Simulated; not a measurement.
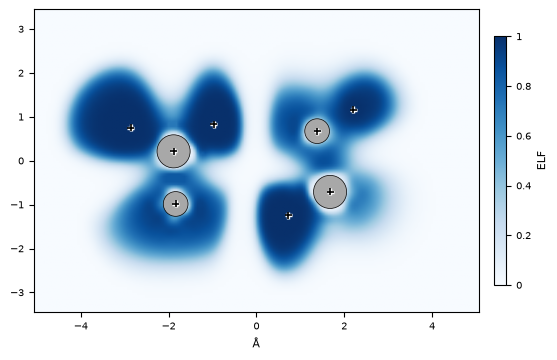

The electron localisation function on a plane through atoms (crosses mark nuclei in the plane; grey discs cover the cores).

Method: RKS PBE0-D4/def2-TZVPPD.

Candidates:
A. NH3
B. Cl···CH2F···Br (charge −1)
C. CH4O···CH2O

Q: Which system is this?

A: Candidate C: CH4O···CH2O on the plane of atoms C1, O2 and H6, which holds C, O and H. O2···H9 (2.36 Å): the ELF dips to about 0 between them: a non-bonded, intermolecular contact. C–O (1.20 Å): the ELF peaks at about 0.85 between the atoms: a multiple bond.

Cost: 3 timed runs behind this (PBE0-D4/def2-TZVPPD) took 0.25 to 3.3 s of wall time each, on 4 threads of various AMD EPYC and Arm Neoverse processors. Shared hosts; development build.
